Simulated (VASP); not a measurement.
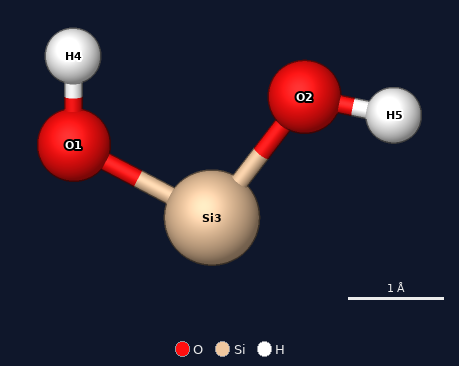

*The structure as given in the input (ball-and-stick view of the molecule without its box, seen at a tilt; atoms are numbered from 1 in the order of the input).*

Bond lengths as drawn: H–O 0.96 Å and O–Si 1.64 to 1.66 Å.

# SiH2O2: ELF calculation

System: SiH2O2 (5 atoms in the cell).
Method: Kohn-Sham DFT of a periodic cell, PBE, VASP PAW PBE potentials, recommended, no spin polarisation (VASP 6.6.1).

INCAR:
```
SYSTEM = SiH2O2
  ALGO = Normal
  EDIFF = 1E-6
  ENCUT = 520
  GGA = PE
  ISIF = 2
  ISMEAR = 0
  LASPH = .True.
  LCHARG = .True.
  LELF = .True.
  LREAL = .False.
  LWAVE = .False.
  NELM = 60
  PREC = Accurate
  SIGMA = 0.01
```

KPOINTS:
```
k-points
0
Gamma
  1 1 1
  0 0 0
```

POSCAR:
```
SiH2O2
1.0
   13.0000000000      0.0000000000      0.0000000000
    0.0000000000     11.0000000000      0.0000000000
    0.0000000000      0.0000000000     11.0000000000
O Si H
2 1 2
Direct
    0.3723730800      0.4987818200      0.4902909100
    0.5630807700      0.5254272700      0.5215272700
    0.4670807700      0.4364454500      0.5669000000
    0.3886269200      0.5673727300      0.4392818200
    0.6296269200      0.5071909100      0.5546909100
```

Run on 1 thread of Intel Xeon @ 2.50GHz (Skylake/Cascade Lake), 128 GiB of memory available, shared host.

Run as:
```bash
cat potpaw_PBE.64/O/POTCAR potpaw_PBE.64/Si/POTCAR potpaw_PBE.64/H/POTCAR > POTCAR
mpirun -np 1 vasp_gam > vasp.out
```

OSZICAR:
```
N       E                     dE             d eps       ncg     rms          rms(c)
DAV:   1     0.246200129765E+03    0.24620E+03   -0.40213E+03    26   0.789E+02
DAV:   2     0.757401159179E+02   -0.17046E+03   -0.16436E+03    44   0.128E+02
DAV:   3    -0.203093014974E+02   -0.96049E+02   -0.95873E+02    39   0.147E+02
DAV:   4    -0.309977389563E+02   -0.10688E+02   -0.10660E+02    26   0.569E+01
DAV:   5    -0.311244970547E+02   -0.12676E+00   -0.12672E+00    31   0.754E+00    0.127E+01
DAV:   6    -0.273199079796E+02    0.38046E+01   -0.17261E+01    31   0.322E+01    0.572E+00
DAV:   7    -0.272318017317E+02    0.88106E-01   -0.56590E-01    26   0.577E+00    0.286E+00
DAV:   8    -0.271450403579E+02    0.86761E-01   -0.76086E-02    36   0.228E+00    0.104E+00
DAV:   9    -0.271191251956E+02    0.25915E-01   -0.28560E-02    31   0.117E+00    0.187E-01
DAV:  10    -0.271198004095E+02   -0.67521E-03   -0.35961E-03    31   0.400E-01    0.103E-01
DAV:  11    -0.271223230271E+02   -0.25226E-02   -0.20489E-03    36   0.391E-01    0.683E-02
DAV:  12    -0.271260615881E+02   -0.37386E-02   -0.14992E-03    39   0.231E-01    0.405E-02
DAV:  13    -0.271291048806E+02   -0.30433E-02   -0.94678E-04    31   0.183E-01    0.232E-02
DAV:  14    -0.271312861885E+02   -0.21813E-02   -0.35525E-04    39   0.102E-01    0.171E-02
DAV:  15    -0.271323746482E+02   -0.10885E-02   -0.10887E-04    31   0.620E-02    0.112E-02
DAV:  16    -0.271332142014E+02   -0.83955E-03   -0.10563E-04    31   0.496E-02    0.597E-03
DAV:  17    -0.271335929519E+02   -0.37875E-03   -0.36783E-05    39   0.348E-02    0.335E-03
DAV:  18    -0.271337990826E+02   -0.20613E-03   -0.19160E-05    31   0.181E-02    0.172E-03
DAV:  19    -0.271338762447E+02   -0.77162E-04   -0.55073E-06    23   0.107E-02    0.129E-03
DAV:  20    -0.271339061849E+02   -0.29940E-04   -0.19954E-06    23   0.646E-03    0.670E-04
DAV:  21    -0.271339154602E+02   -0.92753E-05   -0.54054E-07    23   0.562E-03    0.560E-04
DAV:  22    -0.271339186910E+02   -0.32308E-05   -0.12845E-07    18   0.283E-03    0.351E-04
DAV:  23    -0.271339195306E+02   -0.83959E-06   -0.50088E-08    23   0.186E-03
   1 F= -.27133920E+02 E0= -.27133920E+02  d E =-.635597E-13
```

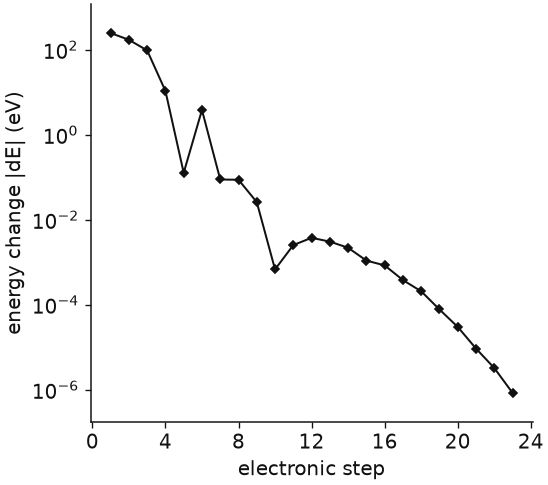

*Convergence of the self-consistent field: energy change |dE| against the electronic step.*

It takes 23 electronic steps. The density is held fixed in the first few steps, and dE rises again when its update begins.

Parts of OUTCAR:
```
SYSTEM = SiH2O2
   EDIFF = 1E-6
   ENCUT = 520
   GGA = PE
   ISIF = 2
   ISMEAR = 0
   LASPH = .True.
   LREAL = .False.
   NELM = 60
   PREC = Accurate

 ion  position               nearest neighbor table
   1  0.372  0.499  0.490-   4 0.96   3 1.64
   2  0.563  0.525  0.522-   5 0.96   3 1.66
   3  0.467  0.436  0.567-   1 1.64   2 1.66
   4  0.389  0.567  0.439-   1 0.96
   5  0.630  0.507  0.555-   2 0.96

  LATTYP: Found a simple tetragonal cell.
 ALAT       =    11.0000000000
 C/A-ratio  =     1.1818181818

  Lattice vectors:

 A1 = (   0.0000000000,  11.0000000000,   0.0000000000)
 A2 = (   0.0000000000,   0.0000000000,  11.0000000000)
 A3 = (  13.0000000000,   0.0000000000,   0.0000000000)

Analysis of symmetry for initial positions (statically):
=====================================================================
 Subroutine PRICEL returns:
 Original cell was already a primitive cell.

 Routine SETGRP: Setting up the symmetry group for a
 simple tetragonal supercell.

 Subroutine GETGRP returns: Found  1 space group operations
 (whereof  1 operations were pure point group operations)
 out of a pool of 16 trial point group operations.

The static configuration has the point symmetry C_1 .

Analysis of symmetry for dynamics (positions and initial velocities):
=====================================================================
 Subroutine PRICEL returns:
 Original cell was already a primitive cell.

 Routine SETGRP: Setting up the symmetry group for a
 simple tetragonal supercell.

 Subroutine GETGRP returns: Found  1 space group operations
 (whereof  1 operations were pure point group operations)
 out of a pool of 16 trial point group operations.

The dynamic configuration has the point symmetry C_1 .

 Subroutine INISYM returns: Found  1 space group operations
 (whereof  1 operations are pure point group operations),
 and found     1 'primitive' translations

----------------------------------------------------------------------------------------

                                     Primitive cell

  volume of cell :    1573.0000

  direct lattice vectors                    reciprocal lattice vectors
    13.000000000  0.000000000  0.000000000     0.076923077  0.000000000  0.000000000
     0.000000000 11.000000000  0.000000000     0.000000000  0.090909091  0.000000000
     0.000000000  0.000000000 11.000000000     0.000000000  0.000000000  0.090909091

  length of vectors
    13.000000000 11.000000000 11.000000000     0.076923077  0.090909091  0.090909091

  position of ions in fractional coordinates (direct lattice)
     0.372373080  0.498781820  0.490290910
     0.563080770  0.525427270  0.521527270
     0.467080770  0.436445450  0.566900000
     0.388626920  0.567372730  0.439281820
     0.629626920  0.507190910  0.554690910

  ion indices of the primitive-cell ions
   primitive index   ion index
                 1           1
                 2           2
                 3           3
                 4           4
                 5           5

----------------------------------------------------------------------------------------

 KPOINTS: k-points

Automatic generation of k-mesh.
 Grid dimensions read from file:
 generate k-points for:    1    1    1

 Generating k-lattice:

  Cartesian coordinates                     Fractional coordinates (reciprocal lattice)
     0.076923077  0.000000000  0.000000000     1.000000000  0.000000000  0.000000000
     0.000000000  0.090909091  0.000000000     0.000000000  1.000000000  0.000000000
     0.000000000  0.000000000  0.090909091     0.000000000  0.000000000  1.000000000

  Length of vectors
     0.076923077  0.090909091  0.090909091

  Shift w.r.t. Gamma in fractional coordinates (k-lattice)
     0.000000000  0.000000000  0.000000000

 Subroutine IBZKPT returns following result:
 ===========================================

 Found      1 irreducible k-points:

 Following reciprocal coordinates:
            Coordinates               Weight
  0.000000  0.000000  0.000000      1.000000
   k-points           NKPTS =      1   k-points in BZ     NKDIM =      1   number of bands    NBANDS=     13
   number of dos      NEDOS =    301   number of ions     NIONS =      5
   total plane-waves  NPLWV = 691488
   dimension x,y,z NGX =    98 NGY =   84 NGZ =   84
   dimension x,y,z NGXF=   196 NGYF=  168 NGZF=  168
   ions per type =               2   1   2
   NGX,Y,Z   is equivalent  to a cutoff of  12.53, 12.70, 12.70 a.u.
   NGXF,Y,Z  is equivalent  to a cutoff of  25.06, 25.39, 25.39 a.u.
 SYSTEM =  SiH2O2
   PREC   = accura    normal or accurate (medium, high low for compatibility)
   ISTART =      0    job   : 0-new  1-cont  2-samecut
   ICHARG =      2    charge: 1-file 2-atom 10-const
   ISPIN  =      1    spin polarized calculation?
   LNONCOLLINEAR =      F non collinear calculations
   LSORBIT =      F    spin-orbit coupling
   LASPH  =      T    aspherical Exc in radial PAW
   ENCUT  =  520.0 eV  38.22 Ry    6.18 a.u.  24.17 20.45 20.45*2*pi/ulx,y,z
   NELM   =     60;   NELMIN=  2; NELMDL= -5     # of ELM steps
   EDIFF  = 0.1E-05   stopping-criterion for ELM
   LREAL  =      F    real-space projection
   EDIFFG = 0.1E-04   stopping-criterion for IOM
   NSW    =      0    number of steps for IOM
   IBRION =     -1    ionic relax: 0-MD 1-quasi-New 2-CG
   NFREE  =      0    steps in history (QN), initial steepest desc. (CG)
   ISIF   =      2    stress and relaxation
   ISYM   =      2    0-nonsym 1-usesym 2-fastsym
   POTIM  = 0.5000    time-step for ionic-motion
   TEBEG  =    0.0;   TEEND  =   0.0 temperature during run
   PSTRESS=    0.0 pullay stress
   NELECT =      18.0000    total number of electrons
   NUPDOWN=      -1.0000    fix difference up-down
   EMIN   =  10.00;   EMAX   =-10.00  energy-range for DOS
   EFERMI =   0.00;   METHOD = LEGACY
   ISMEAR =     0;   SIGMA  =   0.01  broadening in eV -4-tet -1-fermi 0-gaus
   EFERMI_NEDOS =   21; number of points for ismear=-14 and -15
   IALGO  =     38    algorithm
   IMIX   =      4    mixing-type and parameters
     AMIX     =   0.40;   BMIX     =  1.00
     AMIX_MAG =   1.60;   BMIX_MAG =  1.00
  volume/ion in A,a.u.               =     314.60      2123.03
  Fermi-wavevector in a.u.,A,eV,Ry     =   0.368912  0.697143  1.851699  0.136096
  Thomas-Fermi vector in A             =   1.295136
   LORBIT       =      0    0 simple, 1 ext, 2 COOP (PROOUT), +10 PAW based schemes
   GGA     = PE    functional components
   LHFCALC =     F    Hartree Fock is set to
   AEXX    =    0.0000 exact exchange contribution
   IVDW    =     0    specifies the selected vdW correction
   LEPSILON=     F    determine dielectric tensor
   LRPA    =     F    only Hartree local field effects (RPA)
 non-spin polarized calculation
 Gauss-broadening in eV      SIGMA  =   0.01
  energy-cutoff  :      520.00
  volume of cell :     1573.00
 maximum number of plane-waves:     21209
 NGX is ok and might be reduce to    98
   NGX = 49   NGY = 41   NGZ = 41

 number of electron      17.9999998 magnetization

 Free energy of the ion-electron system (eV)
  ---------------------------------------------------
  ext. energy  EPLUGINS =         0.00000000
  ---------------------------------------------------
  free energy    TOTEN  =       -27.13391953 eV

  energy without entropy =      -27.13391953  energy(sigma->0) =      -27.13391953

 E-fermi :  -5.8106     XC(G=0):  -0.7586     alpha+bet : -0.2828

 val. band max:       -5.8607978954   @ k =   0.0000   0.0000   0.0000
 cond. band min:      -1.8297158864   @ k =   0.0000   0.0000   0.0000
 fundamental gap:      4.0310820090
 Fermi energy:        -5.8105890691

 k-point     1 :       0.0000    0.0000    0.0000
  band No.  band energies     occupation
      1     -25.4702      2.00000
      2     -24.7860      2.00000
      3     -13.8733      2.00000
      4     -12.7835      2.00000
      5      -9.5675      2.00000
      6      -8.8406      2.00000
      7      -8.5609      2.00000
      8      -7.7768      2.00000
      9      -5.8608      2.00000
     10      -1.8297      0.00000
     11      -0.6730      0.00000
     12      -0.4214      0.00000
     13       0.3242      0.00000

------------------------ aborting loop because EDIFF is reached ----------------------------------------

  FORCE on cell =-STRESS in cart. coord.  units (eV):
  Direction    XX          YY          ZZ          XY          YZ          ZX
  --------------------------------------------------------------------------------------
  -------------------------------------------------------------------------------------
  Total        1.5016522      0.6933169      0.4764498      0.0975357     -0.6083950      0.2943617
  in kB        1.5295061      0.7061772      0.4852874      0.0993449     -0.6196800      0.2998217
  external PRESSURE =       0.9069902 kB  Pullay stress =       0.0000000 kB

 VOLUME and BASIS-vectors are now :
 -----------------------------------------------------------------------------
  energy-cutoff  :      520.00
  volume of cell :     1573.00
      direct lattice vectors                 reciprocal lattice vectors
    13.000000000  0.000000000  0.000000000     0.076923077  0.000000000  0.000000000
     0.000000000 11.000000000  0.000000000     0.000000000  0.090909091  0.000000000
     0.000000000  0.000000000 11.000000000     0.000000000  0.000000000  0.090909091

 POSITION                                       TOTAL-FORCE (eV/Angst)
 -----------------------------------------------------------------------------------
      4.84085      5.48660      5.39320        -0.495875     -0.266216      0.098658
      7.32005      5.77970      5.73680        -0.118202      0.350777     -0.312222
      6.07205      4.80090      6.23590        -0.034018     -0.475810      0.377348
      5.05215      6.24110      4.83210         0.074606      0.477086     -0.367384
      8.18515      5.57910      6.10160         0.573489     -0.085837      0.203600
 -----------------------------------------------------------------------------------
    total drift:                                0.000596      0.000390     -0.000160

  FREE ENERGIE OF THE ION-ELECTRON SYSTEM (eV)
  ---------------------------------------------------
  free  energy   TOTEN  =       -27.1339195306 eV

  energy  without entropy=      -27.1339195306  energy(sigma->0) =      -27.13391953
```

CONTCAR:
```
SiH2O2
   1.00000000000000
    13.0000000000000000    0.0000000000000000    0.0000000000000000
     0.0000000000000000   11.0000000000000000    0.0000000000000000
     0.0000000000000000    0.0000000000000000   11.0000000000000000
  O               Si              H
     2     1     2
Direct
     0.3723730800000027    0.4987818199999978    0.4902909099999988
     0.5630807699999991    0.5254272700000016    0.5215272700000000
     0.4670807700000026    0.4364454500000008    0.5668999999999969
     0.3886269200000001    0.5673727300000024    0.4392818199999979
     0.6296269199999998    0.5071909099999985    0.5546909099999979

  0.00000000E+00  0.00000000E+00  0.00000000E+00
  0.00000000E+00  0.00000000E+00  0.00000000E+00
  0.00000000E+00  0.00000000E+00  0.00000000E+00
  0.00000000E+00  0.00000000E+00  0.00000000E+00
  0.00000000E+00  0.00000000E+00  0.00000000E+00
```

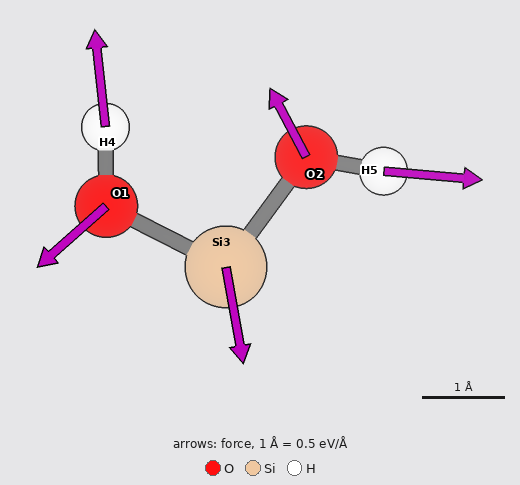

*Forces on the atoms as pink arrows (ball-and-stick view of the molecule without its box, seen on its broad side; atoms are numbered from 1 in the order of the input).*

The largest act on H5 (0.61 eV/Å); Si3 (0.61 eV/Å); H4 (0.61 eV/Å); O1 (0.57 eV/Å), among others. The geometry is not a stationary point of this energy.

Results in brief:

- outcome: converged
- electrons treated: 18
- free energy: −27.1339 eV
- Fermi energy of the self-consistent step: −5.811 eV
- gap on the k-point mesh: 4.03 eV
- largest force (length of the vector): 0.615 eV/Å
- wall time: 2.1 min
- peak memory: 1.2 GiB
